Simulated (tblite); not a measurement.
Run report: C4H4F2O4, geometry relaxation (part 1 of 4)

C4H4F2O4, computed with GFN2-xTB geometry optimisation, gas phase (tblite 0.8.0).

It belongs to a series of runs on one base structure; here: H on C replaced by OCHO.

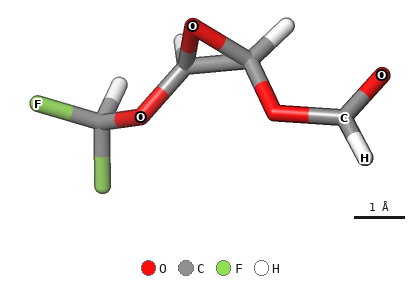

Fig. 1: The structure as given in the input (stick view, seen at a tilt). Bond lengths as drawn: C–C 1.50 Å, C–F 1.38 Å, C–H 1.09 to 1.11 Å and C–O 1.27 to 1.43 Å.

## Input file
```
{"job": {"kind": "relax", "xc": "GFN2-xTB", "basis": "xTB"}, "charge": 0, "multiplicity": 1}
O      3.290800    -0.093200    -0.997600
C      2.782500    -1.060900    -0.343100
O      1.626300    -0.886100     0.420100
C      1.036200     0.400500     0.390100
O      0.510400     0.932600     1.571200
C     -0.440200     0.602000     0.562200
O     -1.261500    -0.400900     1.010900
C     -2.542400    -0.071600     0.597500
F     -3.280600     0.193800     1.732300
F     -3.134800    -1.055500    -0.174300
H      3.271000    -2.046800    -0.349600
H      1.533000     1.192900    -0.209800
H     -0.908100     1.412800     0.013300
H     -2.483300     0.879900     0.034800
```

The first line tells a small driver script what to run in tblite; the rest is the geometry in Å.

Launch command:
```bash
OMP_NUM_THREADS=1 python <driver script> task.json out
```

## Output
```
step      E/eV     max force
  0    -986.73615    5.221
  1    -987.09772    6.216
  2    -987.35177    1.324
  3    -987.44255    1.014
  4    -987.56992    0.734
  5    -987.61659    0.553
  6    -987.65071    0.382
  7    -987.66649    0.332
  8    -987.68566    0.390
  9    -987.69578    0.300
 10    -987.70460    0.267
 11    -987.71410    0.287
 12    -987.72764    0.320
 13    -987.74029    0.276
 14    -987.74739    0.207
 15    -987.75289    0.186
 16    -987.75908    0.206
 17    -987.76486    0.238
 18    -987.77134    0.216
 19    -987.77816    0.186
 20    -987.78550    0.193
 21    -987.79251    0.160
 22    -987.79765    0.157
 23    -987.80154    0.147
 24    -987.80555    0.140
 25    -987.80912    0.150
 26    -987.81253    0.164
 27    -987.81671    0.187
 28    -987.82229    0.181
 29    -987.82783    0.149
 30    -987.83179    0.135
 31    -987.83429    0.147
 32    -987.83606    0.162
 33    -987.83861    0.127
 34    -987.84235    0.122
 35    -987.84489    0.177
 36    -987.84793    0.186
 37    -987.85071    0.147
 38    -987.85407    0.135
 39    -987.85669    0.125
 40    -987.85950    0.130
 41    -987.86263    0.173
 42    -987.86575    0.165
 43    -987.86689    0.165
 44    -987.86922    0.101
 45    -987.87016    0.084
 46    -987.87128    0.064
 47    -987.87164    0.064
 48    -987.87238    0.054
 49    -987.87280    0.057
 50    -987.87333    0.057
 51    -987.87394    0.080
 52    -987.87478    0.091
 53    -987.87555    0.064
 54    -987.87609    0.044
 55    -987.87649    0.052
 56    -987.87692    0.075
 57    -987.87744    0.078
 58    -987.87795    0.056
 59    -987.87839    0.048
 60    -987.87882    0.067
 61    -987.87932    0.103
 62    -987.87993    0.072
 63    -987.88071    0.065
 64    -987.88133    0.055
 65    -987.88186    0.077
 66    -987.88247    0.076
 67    -987.88294    0.049
 68    -987.88334    0.061
 69    -987.88374    0.059
 70    -987.88421    0.061
 71    -987.88467    0.042
 72    -987.88507    0.055
 73    -987.88545    0.064
 74    -987.88592    0.062
 75    -987.88654    0.058
 76    -987.88705    0.100
 77    -987.88754    0.057
 78    -987.88786    0.041
 79    -987.88822    0.043
 80    -987.88845    0.044
 81    -987.88899    0.071
 82    -987.88952    0.086
 83    -987.89042    0.101
 84    -987.89172    0.114
 85    -987.89351    0.135
 86    -987.89527    0.129
 87    -987.89441    0.302
 88    -987.89704    0.058
 89    -987.89765    0.070
 90    -987.89875    0.128
 91    -987.89964    0.154
 92    -987.90112    0.098
 93    -987.90239    0.128
 94    -987.90397    0.077
 95    -987.89168    0.711
 96    -987.90497    0.066
 97    -987.90569    0.057
 98    -987.90742    0.168
 99    -987.90888    0.160
100    -987.91145    0.180
101    -987.91441    0.157
102    -987.90177    0.792
103    -987.91761    0.220
104    -987.92096    0.090
105    -987.92184    0.402
106    -987.92461    0.101
107    -987.92693    0.092
108    -987.92657    0.600
109    -987.93225    0.073
110    -987.93536    0.095
111    -987.92755    0.660
112    -987.93874    0.067
113    -987.94089    0.077
114    -987.93692    0.590
115    -987.94461    0.097
116    -987.94670    0.107
117    -987.94106    0.633
118    -987.94978    0.078
119    -987.95160    0.125
120    -987.94559    0.672
121    -987.95479    0.122
122    -987.95667    0.129
123    -987.95395    0.594
124    -987.96067    0.099
125    -987.96275    0.114
126    -987.95822    0.669
127    -987.96653    0.093
128    -987.96863    0.104
129    -987.96674    0.605
130    -987.97304    0.088
131    -987.97543    0.101
132    -987.97280    0.567
133    -987.98026    0.131
134    -987.98303    0.112
135    -987.98016    0.597
136    -987.98842    0.095
137    -987.99146    0.138
138    -987.98960    0.568
139    -987.99777    0.148
140    -988.00097    0.151
141    -987.99664    0.662
142    -988.00660    0.083
143    -988.00937    0.121
144    -988.00030    0.645
145    -988.01326    0.088
146    -988.01526    0.101
147    -988.00500    0.590
148    -988.01804    0.062
149    -988.01941    0.060
150    -988.01966    0.256
151    -988.02165    0.050
152    -988.02220    0.054
153    -988.02302    0.064
154    -988.02333    0.041
155    -988.02354    0.078
156    -988.02366    0.054
157    -988.02382    0.053
158    -988.02415    0.047
159    -988.02431    0.040
160    -988.02450    0.042
161    -988.02481    0.048
162    -988.02551    0.053
163    -988.02640    0.077
164    -988.02727    0.084
165    -988.02800    0.063
166    -988.02852    0.045
167    -988.02875    0.029
168    -988.02882    0.016
169    -988.02884    0.010
170    -988.02885    0.007
```

## Trajectory as extended XYZ (Å, eV, eV/Å), 58 of the 171 frames kept, from step=0 to step=170
```
14
Properties=species:S:1:pos:R:3:forces:R:3 step=0 energy=-986.73615
O     3.2908   -0.0932   -0.9976   -2.0720  -4.0430   2.5730
C     2.7825   -1.0609   -0.3431    0.6790   4.8270  -1.6860
O     1.6263   -0.8861    0.4201    1.3950   0.2850  -1.2290
C     1.0362    0.4005    0.3901   -0.3120  -0.0120   0.0710
O     0.5104    0.9326    1.5712   -0.2250   0.1020  -1.0520
C    -0.4402    0.6020    0.5622    3.0160  -0.2690   1.5360
O    -1.2615   -0.4009    1.0109   -1.6960   0.2040  -1.7290
C    -2.5424   -0.0716    0.5975   -0.2650  -0.6550   0.9990
F    -3.2806    0.1938    1.7323    0.0850  -0.7430  -1.2570
F    -3.1348   -1.0555   -0.1743    0.6190   1.1810   1.3500
H     3.2710   -2.0468   -0.3496   -0.7400   0.2370   0.3870
H     1.5330    1.1929   -0.2098    0.1270  -0.9160   0.1010
H    -0.9081    1.4128    0.0133    0.3260   0.2120   0.1640
H    -2.4833    0.8799    0.0348   -0.9360  -0.4080  -0.2290
14
Properties=species:S:1:pos:R:3:forces:R:3 step=3 energy=-987.44255
O     3.2743   -0.1251   -0.9810   -0.1750  -0.3770   0.1940
C     2.7763   -1.0122   -0.3431    0.4030   0.8210  -0.4390
O     1.6572   -0.8719    0.3898   -0.0450  -0.0070   0.0620
C     1.0496    0.3907    0.3831   -0.2010   0.0220   0.2040
O     0.5192    0.9414    1.5616    0.4130  -0.0740  -0.1130
C    -0.3947    0.5982    0.5931    0.4600  -0.0120   0.1650
O    -1.2871   -0.3990    0.9560    0.2320  -0.1220  -0.5670
C    -2.5489   -0.0704    0.6132   -0.0160   0.2620  -0.0680
F    -3.2897    0.1660    1.7028   -0.3580  -0.3870   0.0070
F    -3.1218   -1.0265   -0.1311   -0.1280  -0.0480   0.3710
H     3.2320   -2.0261   -0.3309   -0.6860   0.2270   0.4050
H     1.5403    1.1602   -0.2101    0.3280  -0.3300  -0.2540
H    -0.8863    1.4094    0.0279    0.4460  -0.0390   0.2810
H    -2.5210    0.8649    0.0265   -0.6720   0.0640  -0.2490
14
Properties=species:S:1:pos:R:3:forces:R:3 step=6 energy=-987.65071
O     3.2857   -0.1102   -1.0002   -0.0080   0.0740   0.0110
C     2.7800   -0.9660   -0.3474   -0.1110  -0.2110   0.0510
O     1.6613   -0.8638    0.3893    0.0730   0.1160   0.0190
C     1.0655    0.3875    0.3871    0.1420   0.1050   0.0070
O     0.5752    0.9383    1.5708   -0.0310  -0.1910   0.0370
C    -0.3597    0.5967    0.6120    0.0110   0.1360  -0.0360
O    -1.2717   -0.4077    0.8749   -0.1670   0.1230   0.0740
C    -2.5549   -0.0496    0.6094   -0.2090  -0.2160  -0.1810
F    -3.3256    0.1140    1.6991    0.3310   0.0220   0.1110
F    -3.1384   -1.0343   -0.0817   -0.1190  -0.2510  -0.1580
H     3.1398   -1.9997   -0.2740    0.0200  -0.0620   0.0670
H     1.5826    1.1067   -0.2427    0.1630  -0.0100  -0.1580
H    -0.8237    1.4138    0.0660    0.0800   0.3720   0.0290
H    -2.6169    0.8739   -0.0049   -0.1750  -0.0070   0.1270
14
Properties=species:S:1:pos:R:3:forces:R:3 step=9 energy=-987.69578
O     3.2850   -0.1072   -1.0000   -0.1010  -0.2580   0.1140
C     2.7739   -0.9663   -0.3485    0.0740  -0.0370   0.0270
O     1.6661   -0.8534    0.3955   -0.0260   0.0050  -0.0430
C     1.0801    0.4011    0.3875   -0.0370  -0.0180  -0.1180
O     0.5880    0.9168    1.5788   -0.0830   0.0740  -0.0260
C    -0.3522    0.6118    0.6096   -0.1310   0.1170  -0.0610
O    -1.2813   -0.3940    0.8578    0.0730   0.0940  -0.1940
C    -2.5753   -0.0667    0.5901    0.0440   0.0820  -0.0020
F    -3.2983    0.1001    1.7134    0.1010  -0.1050  -0.0050
F    -3.1585   -1.0674   -0.0874    0.0690   0.0870   0.0750
H     3.1199   -2.0041   -0.2513    0.1110   0.0020  -0.0670
H     1.6141    1.0933   -0.2687   -0.0070   0.0570   0.1250
H    -0.7964    1.4602    0.0826    0.0210   0.1350   0.1360
H    -2.6660    0.8755   -0.0014   -0.1080  -0.2360   0.0410
14
Properties=species:S:1:pos:R:3:forces:R:3 step=12 energy=-987.72764
O     3.2791   -0.1340   -0.9934    0.1870   0.0990  -0.1830
C     2.7709   -0.9837   -0.3354   -0.1180  -0.0450   0.0780
O     1.6597   -0.8483    0.3951   -0.2260  -0.1520   0.0070
C     1.0795    0.4116    0.3735   -0.1110   0.0260   0.1020
O     0.5845    0.9107    1.5763    0.0450   0.0720  -0.0760
C    -0.3562    0.6450    0.5969    0.1730   0.0400  -0.0620
O    -1.2764   -0.3709    0.8090    0.1430  -0.1350  -0.1860
C    -2.5821   -0.0753    0.5790    0.1310  -0.0500   0.1540
F    -3.2589    0.0702    1.7300   -0.0770  -0.0930   0.1430
F    -3.1636   -1.0842   -0.0814    0.0540  -0.0600   0.0480
H     3.1254   -2.0140   -0.2425    0.0470  -0.1380   0.0600
H     1.6392    1.0961   -0.2677   -0.0420   0.1150   0.1390
H    -0.7753    1.5285    0.1171   -0.1520   0.0850  -0.0130
H    -2.7265    0.8477    0.0012   -0.0540   0.2360  -0.2090
14
Properties=species:S:1:pos:R:3:forces:R:3 step=15 energy=-987.75289
O     3.2835   -0.1633   -0.9944   -0.0210  -0.0330   0.0690
C     2.7618   -0.9997   -0.3233   -0.0390  -0.0290  -0.1140
O     1.6333   -0.8552    0.3870   -0.0250   0.0350  -0.1600
C     1.0770    0.4220    0.3673    0.1030   0.0380   0.0480
O     0.5851    0.9152    1.5702   -0.0120  -0.0300   0.0710
C    -0.3519    0.6824    0.5777   -0.0110   0.0140  -0.0140
O    -1.2571   -0.3587    0.7377   -0.0200   0.0490  -0.0590
C    -2.5778   -0.0804    0.5792   -0.0410   0.0010  -0.0900
F    -3.2256    0.0301    1.7558    0.1370   0.0000  -0.0040
F    -3.1580   -1.1029   -0.0647    0.0520  -0.0870   0.0390
H     3.1308   -2.0313   -0.2256   -0.1260   0.0200   0.1350
H     1.6572    1.1099   -0.2479    0.0310   0.0710   0.0600
H    -0.7722    1.5948    0.1495   -0.1220  -0.0980  -0.0920
H    -2.7869    0.8366   -0.0105    0.0940   0.0490   0.1090
14
Properties=species:S:1:pos:R:3:forces:R:3 step=18 energy=-987.77134
O     3.2891   -0.1804   -0.9900   -0.0310  -0.0940   0.0410
C     2.7465   -1.0143   -0.3325    0.0240   0.0640   0.0290
O     1.6066   -0.8572    0.3562   -0.0030   0.1370  -0.0190
C     1.0843    0.4358    0.3739   -0.0760   0.0600  -0.1380
O     0.5796    0.9142    1.5750   -0.1220  -0.0800   0.0070
C    -0.3475    0.7032    0.5644   -0.1100  -0.0180   0.0350
O    -1.2451   -0.3506    0.6906    0.0330   0.0020   0.0000
C    -2.5733   -0.0844    0.5719    0.0910  -0.0070  -0.0120
F    -3.1873    0.0107    1.7703    0.1320   0.0370  -0.0880
F    -3.1434   -1.1255   -0.0502   -0.0170   0.0910  -0.0050
H     3.1153   -2.0425   -0.1952   -0.1550   0.0300   0.0100
H     1.6688    1.1364   -0.2198    0.1180   0.0230   0.0280
H    -0.7988    1.6084    0.1458    0.1060  -0.0780  -0.0240
H    -2.7956    0.8457   -0.0025    0.0080  -0.1680   0.1350
14
Properties=species:S:1:pos:R:3:forces:R:3 step=21 energy=-987.79251
O     3.2982   -0.2248   -0.9831    0.1010   0.0180  -0.0630
C     2.7194   -1.0328   -0.3278   -0.0610   0.0830   0.1120
O     1.5611   -0.8350    0.3124   -0.0580   0.0360   0.1120
C     1.0832    0.4742    0.3586   -0.0520   0.0520   0.0270
O     0.5577    0.8945    1.5786   -0.0090   0.0200  -0.1140
C    -0.3501    0.7464    0.5433    0.0500  -0.1090  -0.0830
O    -1.2201   -0.3317    0.5869    0.0250  -0.1410  -0.0520
C    -2.5569   -0.1015    0.5570    0.0710  -0.0680   0.1260
F    -3.0901   -0.0318    1.7928    0.0350   0.0390   0.1130
F    -3.1320   -1.1578   -0.0269   -0.0430   0.0580  -0.0950
H     3.0601   -2.0607   -0.1386   -0.1210  -0.0240  -0.0700
H     1.7230    1.1754   -0.1780   -0.0340   0.0210   0.0640
H    -0.8023    1.6609    0.1580    0.0710   0.0300  -0.0120
H    -2.8520    0.8242    0.0246    0.0240  -0.0150  -0.0660
14
Properties=species:S:1:pos:R:3:forces:R:3 step=24 energy=-987.80555
O     3.3115   -0.2539   -0.9786   -0.0360   0.0160   0.1020
C     2.6980   -1.0327   -0.3168    0.0200  -0.0410  -0.0570
O     1.5306   -0.8122    0.2946    0.1170  -0.0100   0.0760
C     1.0790    0.5023    0.3505    0.0900  -0.0420   0.0740
O     0.5363    0.8872    1.5712   -0.0200   0.0890   0.0430
C    -0.3535    0.7555    0.5192    0.0070   0.0140  -0.0760
O    -1.2006   -0.3397    0.5229    0.0040  -0.0350  -0.0430
C    -2.5368   -0.1166    0.5605   -0.0730   0.0000  -0.0540
F    -3.0221   -0.0482    1.8159    0.0700  -0.0630   0.0630
F    -3.1283   -1.1641   -0.0232   -0.0790  -0.0150   0.0360
H     3.0038   -2.0703   -0.1150   -0.0780  -0.0100  -0.0690
H     1.7482    1.2069   -0.1396   -0.0660   0.0450  -0.0290
H    -0.8011    1.6796    0.1553   -0.0280   0.0070  -0.0320
H    -2.8659    0.8057    0.0409    0.0730   0.0450  -0.0330
14
Properties=species:S:1:pos:R:3:forces:R:3 step=27 energy=-987.81671
O     3.3177   -0.2513   -0.9647    0.0050   0.0500   0.0230
C     2.6924   -1.0308   -0.3175    0.0210  -0.0450   0.0160
O     1.5395   -0.8028    0.3126    0.0530   0.0250   0.1040
C     1.0846    0.5074    0.3635   -0.0400   0.0530   0.0050
O     0.5189    0.9012    1.5679   -0.0720   0.0060   0.0160
C    -0.3542    0.7418    0.4995   -0.0240   0.0420   0.1140
O    -1.1940   -0.3623    0.5130    0.0020   0.0980  -0.0700
C    -2.5310   -0.1235    0.5640    0.0820   0.0290  -0.0400
F    -2.9937   -0.0483    1.8309    0.0450  -0.0900  -0.1580
F    -3.1433   -1.1555   -0.0259   -0.0750   0.0310   0.1410
H     2.9662   -2.0768   -0.1329    0.0310  -0.1090  -0.0920
H     1.7350    1.2279   -0.1274    0.0260  -0.0230  -0.0510
H    -0.8083    1.6630    0.1330   -0.0190  -0.0570  -0.0700
H    -2.8304    0.8094    0.0418   -0.0330  -0.0090   0.0630
14
Properties=species:S:1:pos:R:3:forces:R:3 step=30 energy=-987.83179
O     3.3285   -0.2658   -0.9347    0.0140  -0.0840  -0.0060
C     2.6771   -1.0430   -0.3096   -0.0080   0.0870   0.0830
O     1.5451   -0.7775    0.3433   -0.0450   0.0270   0.0470
C     1.0899    0.5370    0.3782   -0.0340   0.0180   0.0540
O     0.4791    0.9177    1.5664    0.0330  -0.0230  -0.0100
C    -0.3574    0.7536    0.4731    0.0030  -0.0290  -0.0100
O    -1.1749   -0.3680    0.4308   -0.0600   0.0930  -0.0580
C    -2.5103   -0.1382    0.5556    0.0270  -0.0020   0.0360
F    -2.9016   -0.0890    1.8457    0.0330   0.0480  -0.0500
F    -3.1745   -1.1561    0.0029    0.0840  -0.0230  -0.0150
H     2.8980   -2.1104   -0.1546    0.0540   0.0430  -0.1140
H     1.7431    1.2650   -0.1032    0.0070  -0.1110   0.0420
H    -0.8158    1.6723    0.1053   -0.0150  -0.0660  -0.0930
H    -2.8270    0.8018    0.0588   -0.0930   0.0220   0.0950
14
Properties=species:S:1:pos:R:3:forces:R:3 step=33 energy=-987.83861
O     3.3344   -0.2854   -0.9253   -0.0330   0.0060   0.0480
C     2.6668   -1.0468   -0.2970    0.0120   0.0130  -0.0490
O     1.5350   -0.7653    0.3499    0.0460  -0.0600   0.0040
C     1.0881    0.5530    0.3834    0.0610  -0.0980   0.0470
O     0.4643    0.9182    1.5668   -0.0520   0.0390  -0.0040
C    -0.3593    0.7669    0.4605    0.0090  -0.0080  -0.0760
O    -1.1685   -0.3560    0.3783   -0.0510   0.0100  -0.0020
C    -2.5003   -0.1439    0.5515   -0.0810   0.0280   0.0060
F    -2.8521   -0.1074    1.8510    0.0460   0.0410   0.0670
F    -3.1729   -1.1654    0.0162    0.1080  -0.0350  -0.0570
H     2.8771   -2.1209   -0.1629   -0.0270   0.0860  -0.0140
H     1.7574    1.2724   -0.0848   -0.0010  -0.0390   0.0370
H    -0.8198    1.6836    0.0920    0.0150  -0.0090  -0.0600
H    -2.8509    0.7963    0.0782   -0.0520   0.0270   0.0520
```

Time and hardware: the GFN2-xTB geometry optimisation behind this (14 atoms in its input) took 1.7 s of wall time on one thread of Arm Neoverse N1, with a peak memory of 0.18 GiB. The host was shared, so the time is rough.
